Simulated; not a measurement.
# AlFH4OS: the cost of one run

All numbers below are computed with an electronic-structure code (RKS CAM-B3LYP-D4/6-31G*).

## Step 1: The starting structure

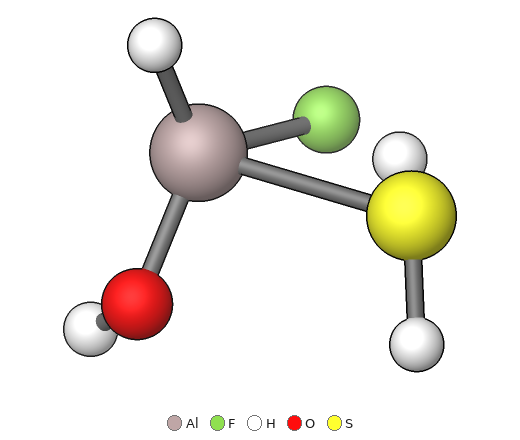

Start, viewed from a chosen angle; aluminium light grey, fluorine green, hydrogen white, oxygen red, sulfur yellow.

Structure file:

```xyz
8

Al    0.0000    0.0000    0.0000
F     0.0000    0.0000    2.0400
H     1.3510    0.0000   -0.7800
O    -1.5415    0.0000   -0.8900
H    -2.0512   -0.8467   -0.6815
S    -0.3202    2.4082    0.8072
H    -1.6213    2.8314    0.5106
H    -0.1583    1.1903    1.9334
```

## Step 2: Pulling towards end A

Springs on the bonds that form and break draw the guess towards this end; the thresholds are loose.

input.yaml reads:

```yaml
crystal:
  periodic: [false, false, false]
  atoms:
    - { symbol: Al, position_ang: [0.0, 0.0, 0.0] }
    - { symbol: F, position_ang: [0.0, 0.0, 2.04] }
    - { symbol: H, position_ang: [1.351, 0.0, -0.78] }
    - { symbol: O, position_ang: [-1.5415, 0.0, -0.89] }
    - { symbol: H, position_ang: [-2.0512, -0.8467, -0.6815] }
    - { symbol: S, position_ang: [-0.3202, 2.4082, 0.8072] }
    - { symbol: H, position_ang: [-1.6213, 2.8314, 0.5106] }
    - { symbol: H, position_ang: [-0.1583, 1.1903, 1.9334] }
basis:
  gaussian: { orbitals: "6-31G*" }
hamiltonian:
  xc: cam_b3lyp
  dispersion: d4
relax:
  f_tol: 0.15
  max_steps: 25
  restrain:
    - { distance: [0, 5], at: 3.46, k: 30.0 }
    - { distance: [7, 1], at: 2.12, k: 30.0 }
    - { distance: [0, 1], at: 1.69, k: 30.0 }
    - { distance: [7, 5], at: 1.4, k: 30.0 }
```

Command:

```console
$ dft run input.yaml --threads 2 --pin off --max-ram 3072MiB --backend cpu --events-out ev --progress --plain --runs-dir out
```

**Question.** How long does this run take on 2 threads of Intel Xeon 6975P-C (Granite Rapids), shared host, and how much memory does it need?

About 15 s, with a peak of 0.21 GiB.
